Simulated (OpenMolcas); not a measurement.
**Excited-state calculation, with input and output: C3H6O2 (part 1 of 4)**

- system: C3H6O2
- method: CASPT2/ANO-XS-VDZP, DKH2 (OpenMolcas 26.06)

The geometry comes from this level: PBE0-D4/def2-TZVP.

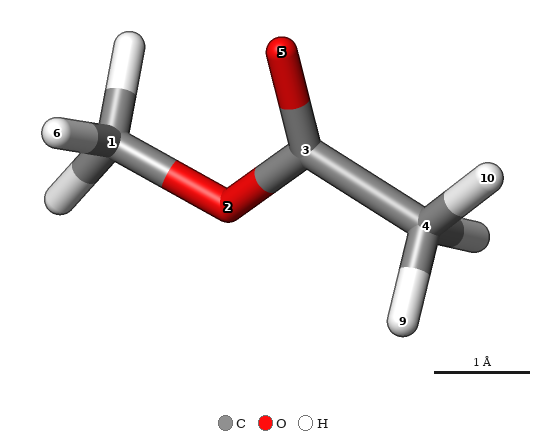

Fig. 1: The structure (stick view, seen at a tilt; atoms are numbered from 1 in the order of the input).

The input
```
* C3H6O2 CASPT2

&GATEWAY
 COORD
 11
 bohr
 C     -2.72233946     1.88349003     1.05427820
 O     -1.21830643    -0.31312762     0.66839613
 C      0.99286211     0.08465973    -0.50493482
 C      2.42792012    -2.33437868    -0.81655066
 O      1.68658057     2.13255593    -1.19506280
 H     -1.71719413     3.25826578     2.21589285
 H     -3.19930633     2.76391343    -0.74776463
 H     -4.42328194     1.23966034     2.01218038
 H      2.79112549    -3.17719653     1.03084560
 H      4.20199501    -1.96077983    -1.78163379
 H      1.30353308    -3.68458800    -1.89709606
 BASIS=ANO-XS-VDZP
 GROUP=NoSym
 RICD

&SEWARD
 RELATIVISTIC=R02E00

&RASSCF
 FILEORB=$CurrDir/step2.RasOrb
 SPIN=1
 NACTEL=10 0 0
 INACTIVE=15
 RAS2=10
 CIROOT=3 3 1
 ORBLISTING=Nothing
 ORBAPPEAR=Compact

&CASPT2
 MULTISTATE=all
 IMAGINARY=0.2

&RASSI
 NROFJOBIPHS=1 all
 IPHNAMES
 JOBMIX
 EJOB
```

Machine: 1 thread of Arm Neoverse V2, 24 GiB of memory available, shared host.

Launch command:
```bash
export MOLCAS_MEM=1860
pymolcas step3.inp > step3.log
```

What the program printed
```
--- Start Module: gateway ---

                                              &GATEWAY

                       available to each process: 1.9 GB of memory, 1 thread

++    Symmetry information:
      ---------------------

                    Character Table for C1

                             E
                    a        1  x, y, xy, Rz, z, xz, Ry, yz, Rx, I
--

++    Basis set information:
      ----------------------

      Basis set label: C.ANO-XS...3S2P1D.

      Electronic valence basis set:
      ------------------
      Associated Effective Charge   6.000000 au
      Associated Actual Charge      6.000000 au
      Nuclear Model: Finite nucleus - Gaussian distribution
        Gaussian exponent, Xi/bohr**(-2):  6.80775E+08

      Shell  nPrim  nBasis  Cartesian Spherical Contaminant
         s       8       3        X
         p       4       2        X
         d       1       1                 X

      Basis set label: O.ANO-XS...3S2P1D.

      Electronic valence basis set:
      ------------------
      Associated Effective Charge   8.000000 au
      Associated Actual Charge      8.000000 au
      Nuclear Model: Finite nucleus - Gaussian distribution
        Gaussian exponent, Xi/bohr**(-2):  5.86314E+08

      Shell  nPrim  nBasis  Cartesian Spherical Contaminant
         s       8       3        X
         p       4       2        X
         d       1       1                 X

      Basis set label: C.ANO-XS...3S2P1D.

      Electronic valence basis set:
      ------------------
      Associated Effective Charge   6.000000 au
      Associated Actual Charge      6.000000 au
      Nuclear Model: Finite nucleus - Gaussian distribution
        Gaussian exponent, Xi/bohr**(-2):  6.80775E+08

      Shell  nPrim  nBasis  Cartesian Spherical Contaminant
         s       8       3        X
         p       4       2        X
         d       1       1                 X

      Basis set label: O.ANO-XS...3S2P1D.

      Electronic valence basis set:
      ------------------
      Associated Effective Charge   8.000000 au
      Associated Actual Charge      8.000000 au
      Nuclear Model: Finite nucleus - Gaussian distribution
        Gaussian exponent, Xi/bohr**(-2):  5.86314E+08

      Shell  nPrim  nBasis  Cartesian Spherical Contaminant
         s       8       3        X
         p       4       2        X
         d       1       1                 X

      Basis set label: H.ANO-XS...2S1P.

      Electronic valence basis set:
      ------------------
      Associated Effective Charge   1.000000 au
      Associated Actual Charge      1.000000 au
      Nuclear Model: Finite nucleus - Gaussian distribution
        Gaussian exponent, Xi/bohr**(-2):  2.12482E+09

      Shell  nPrim  nBasis  Cartesian Spherical Contaminant
         s       4       2        X
         p       1       1        X
--

++    Molecular structure info:
      -------------------------

                    ************************************************
                    **** Cartesian Coordinates / bohr, angstrom ****
                    ************************************************

     Center  Label                x              y              z                     x              y              z
        1      C1              -2.722339       1.883490       1.054278             -1.440600       0.996700       0.557900
        2      O2              -1.218306      -0.313128       0.668396             -0.644700      -0.165700       0.353700
        3      C3               0.992862       0.084660      -0.504935              0.525400       0.044800      -0.267200
        4      C4               2.427920      -2.334379      -0.816551              1.284800      -1.235300      -0.432100
        5      O5               1.686581       2.132556      -1.195063              0.892500       1.128500      -0.632400
        6      H6              -1.717194       3.258266       2.215893             -0.908700       1.724200       1.172600
        7      H7              -3.199306       2.763913      -0.747765             -1.693000       1.462600      -0.395700
        8      H8              -4.423282       1.239660       2.012180             -2.340700       0.656000       1.064800
        9      H9               2.791125      -3.177197       1.030846              1.477000      -1.681300       0.545500
       10      H10              4.201995      -1.960780      -1.781634              2.223600      -1.037600      -0.942800
       11      H11              1.303533      -3.684588      -1.897096              0.689800      -1.949800      -1.003900

                    ***************************************
                    *    InterNuclear Distances / bohr    *
                    ***************************************

               1 C1            2 O2            3 C3            4 C4            5 O5            6 H6
    1 C1       0.000000
    2 O2       2.690009        0.000000
    3 C3       4.412444        2.534602        0.000000
    4 C4       6.914882        4.425550        2.829884        0.000000
    5 O5       4.955819        4.229919        2.269670        4.543827        0.000000
    6 H6       2.061474        3.924090        4.981875        7.593113        4.948487        0.000000
    7 H7       2.061553        3.924035        4.981129        7.593615        4.946775        3.350270
    8 H8       2.055553        3.806412        6.083133        8.228879        6.958024        3.382185
    9 H9       7.483942        4.940628        4.028905        2.062797        5.862436        7.946349
   10 H10      8.412325        6.172283        4.014015        2.053851        4.840121        8.846211
   11 H11      7.478085        4.930332        4.030119        2.062738        5.871860        8.616536

               7 H7            8 H8            9 H9           10 H10          11 H11
    7 H7       0.000000
    8 H8       3.382124        0.000000
    9 H9       8.622385        8.515827        0.000000
   10 H10      8.841429        9.951444        3.373464        0.000000
   11 H11      7.948566        8.504533        3.323134        3.374304        0.000000

                    *******************************************
                    *    InterNuclear Distances / angstrom    *
                    *******************************************

               1 C1            2 O2            3 C3            4 C4            5 O5            6 H6
    1 C1       0.000000
    2 O2       1.423492        0.000000
    3 C3       2.334965        1.341254        0.000000
    4 C4       3.659198        2.341900        1.497510        0.000000
    5 O5       2.622507        2.238377        1.201058        2.404490        0.000000
    6 H6       1.090885        2.076539        2.636295        4.018102        2.618627        0.000000
    7 H7       1.090927        2.076510        2.635900        4.018368        2.617720        1.772886
    8 H8       1.087752        2.014267        3.219056        4.354535        3.682027        1.789775
    9 H9       3.960332        2.614468        2.132005        1.091585        3.102268        4.205027
   10 H10      4.451611        3.266231        2.124125        1.086851        2.561282        4.681213
   11 H11      3.957232        2.609019        2.132647        1.091554        3.107254        4.559674

               7 H7            8 H8            9 H9           10 H10          11 H11
    7 H7       0.000000
    8 H8       1.789743        0.000000
    9 H9       4.562769        4.506382        0.000000
   10 H10      4.678683        5.266078        1.785161        0.000000
   11 H11      4.206200        4.500405        1.758527        1.785605        0.000000

                    **************************************
                    *    Valence Bond Angles / degree    *
                    **************************************
                          Atom centers                 Phi
                      2 O2       1 C1       6 H6       110.66
                      2 O2       1 C1       7 H7       110.65
                      2 O2       1 C1       8 H8       105.89
                      6 H6       1 C1       7 H7       108.70
                      6 H6       1 C1       8 H8       110.47
                      7 H7       1 C1       8 H8       110.47
                      1 C1       2 O2       3 C3       115.22
                      2 O2       3 C3       4 C4       111.05
                      2 O2       3 C3       5 O5       123.30
                      4 C4       3 C3       5 O5       125.65
                      3 C3       4 C4       9 H9       109.87
                      3 C3       4 C4      10 H10      109.53
                      3 C3       4 C4      11 H11      109.93
                      9 H9       4 C4      10 H10      110.06
                      9 H9       4 C4      11 H11      107.32
                     10 H10      4 C4      11 H11      110.11

           ***************************************************************
           *              Valence Dihedral Angles / degree               *
           ***************************************************************
                    Atom centers                       Phi1     Phi2     Theta
           3 C3       2 O2       1 C1       6 H6        115.22   110.66   -60.30
           3 C3       2 O2       1 C1       7 H7        115.22   110.65    60.25
           3 C3       2 O2       1 C1       8 H8        115.22   105.89   179.97
           1 C1       2 O2       3 C3       4 C4        115.22   111.05   179.95
           1 C1       2 O2       3 C3       5 O5        115.22   123.30    -0.02
           2 O2       3 C3       4 C4       9 H9        111.05   109.87   -59.37
           2 O2       3 C3       4 C4      10 H10       111.05   109.53   179.62
           2 O2       3 C3       4 C4      11 H11       111.05   109.93    58.52
           5 O5       3 C3       4 C4       9 H9        125.65   109.87   120.60
           5 O5       3 C3       4 C4      10 H10       125.65   109.53    -0.41
           5 O5       3 C3       4 C4      11 H11       125.65   109.93  -121.51
--

            Nuclear Potential Energy            182.52513505 au

--- Stop Module: gateway /rc=_RC_ALL_IS_WELL_ ---

--- Start Module: seward ---

                                              &SEWARD

                       available to each process: 1.9 GB of memory, 1 thread

               SEWARD will generate:
                  Multipole Moment integrals up to order  2
                  Kinetic Energy integrals
                  Nuclear Attraction integrals (finite nuclei - Gaussian type)
                  One-Electron Hamiltonian integrals
                  Velocity integrals
                  Relativistic Douglas-Kroll-Hess integrals:
                    - Parametrization         : EXP
                    - DKH order of Hamiltonian: 2
                    - DKH order of Properties : 0
                         - multipole moment operators
                         - electric potential operators
                         - contact operators
                  Orbital angular momentum around (  0.2002   0.3125  -0.1458 )
                  Velocity quadrupole around (  0.2002   0.3125  -0.1458 )
                  RI decomposed two-electron repulsion integrals stored Cholesky style
                   - acCD auxiliary basis
                   - CD Threshold:   1.00E-04

                   Integrals are discarded if absolute value <: 1.00E-14
                   Integral cutoff threshold is set to       <: 1.00E-16

            Nuclear Potential Energy            182.52513505 au

      Basis set specifications :
      Symmetry species         a
      Basis functions          100

--- Stop Module: seward /rc=_RC_ALL_IS_WELL_ ---
--- Module seward spent 1 second ---

--- Start Module: rasscf ---

                                              &RASSCF

                       available to each process: 1.9 GB of memory, 1 thread

      Header of the ONEINT file:
      --------------------------

      OrdInt status: non-squared

      Cartesian coordinates in angstrom:
      -----------------------------------------------------
      No.  Label        X            Y            Z
      -----------------------------------------------------
       1   C1        -1.44060000   0.99670000   0.55790000
       2   O2        -0.64470000  -0.16570000   0.35370000
       3   C3         0.52540000   0.04480000  -0.26720000
       4   C4         1.28480000  -1.23530000  -0.43210000
       5   O5         0.89250000   1.12850000  -0.63240000
       6   H6        -0.90870000   1.72420000   1.17260000
       7   H7        -1.69300000   1.46260000  -0.39570000
       8   H8        -2.34070000   0.65600000   1.06480000
       9   H9         1.47700000  -1.68130000   0.54550000
      10   H10        2.22360000  -1.03760000  -0.94280000
      11   H11        0.68980000  -1.94980000  -1.00390000
      -----------------------------------------------------
      Nuclear repulsion energy =  182.52513505

++    Wave function specifications:
      -----------------------------

      Number of closed shell electrons          30
      Number of electrons in active shells      10
      Max number of holes in RAS1 space          0
      Max nr of electrons in RAS3 space          0
      Number of inactive orbitals               15
      Number of active orbitals                 10
      Number of secondary orbitals              75
      Spin quantum number                      0.0
      State symmetry                             1
--

++    Orbital specifications:
      -----------------------

      Symmetry species                           1
                                                 a
      Frozen orbitals                            0
      Inactive orbitals                         15
      Active orbitals                           10
      RAS1 orbitals                              0
      RAS2 orbitals                             10
      RAS3 orbitals                              0
      Secondary orbitals                        75
      Deleted orbitals                           0
      Number of basis functions                100
--

++    CI expansion specifications:
      ----------------------------

      Number of CSFs                         19404
      Number of spin combinations            31878
      Number of determinants                 63504
      Number of root(s) required                 3
      Root chosen for geometry opt.              3
      CI roots used                              1     2     3
      weights                                0.333 0.333 0.333
      highest root included in the CI            3
      max. size of the explicit Hamiltonian    200
--

++    Optimization specifications:
      ----------------------------

      RASSCF algorithm: LK RI/DF
      Maximum number of macro iterations       200
      Maximum number of SX iterations          100
      Threshold for RASSCF energy            1.000E-08
      Threshold for max MO rotation          1.000E-01
      Threshold for max BLB element          1.000E-04
      Level shift parameter                  5.000E-01
      Make Quasi-Newton update
--

      The MO-coefficients are taken from the file:
      step2.RasOrb
      Title: RASSCF average (pseudo-natural) orbitals

      Total molecular charge    0.00

      ************************************************************************************************************************
      *                                            Wave function control section                                             *
      ************************************************************************************************************************

                                         RASSCF iterations: Energy and convergence statistics
                                         ----------------------------------------------------

          iter iter root      energy       change     param      element    value   shift minimum  type update hh:mm:ss
 Nr of preliminary CI iterations:   5
        1   1    6    0  -266.91566742    0.00E+00   1.92E-04   16  63 1  5.16E-05   0.16   0.00    SX    NO    0:00:01
        2   1    5    0  -266.91566746   -4.07E-08* -6.35E-05   17  32 1 -1.20E-05   0.16   0.00    SX    NO    0:00:00
        3   1    5    0  -266.91566746   -4.01E-09   3.08E-05   21  32 1 -5.11E-06   0.16   0.00    SX    NO    0:00:00
        4   7    6    0  -266.91567041   -2.95E-06*  1.53E-04    7  24 1  3.98E-05   0.16   0.00    SX    NO    0:00:00
        5   3    5    0  -266.91567043   -2.18E-08*  1.34E-04    7  72 1 -3.40E-05   0.16   1.35    QN   YES    0:00:00
        6   3    5    0  -266.91567044   -7.89E-09  -1.95E-05    7  24 1 -9.51E-06   0.16   0.89    QN   YES    0:00:00
      Convergence after  6 iterations
        7   1    5    0  -266.91567044   -6.59E-10  -1.95E-05   10  50 1  6.95E-06   0.16   0.89    QN   YES    0:00:00

      ************************************************************************************************************************
                                                      Wave function printout:
                       occupation of active orbitals, and spin coupling of open shells (u,d: Spin up or down)
      ************************************************************************************************************************

      Note: transformation to natural orbitals
      has been made, which may change the order of the CSFs.

      printout of CI-coefficients larger than  0.05 for root  1
      energy=    -267.116863
      conf/sym  1111111111     Coeff  Weight
             1  2222200000   0.94780 0.89833
             2  2222ud0000   0.11641 0.01355
            17  2u222d0000   0.16632 0.02766
            27  2222020000  -0.07166 0.00514
           207  2022220000  -0.06479 0.00420
           248  022220u00d  -0.05505 0.00303
```

Time and hardware: the OpenMolcas run behind this (11 atoms in its input) took 55 s on one thread of Arm Neoverse V2. The machine was shared with other jobs.
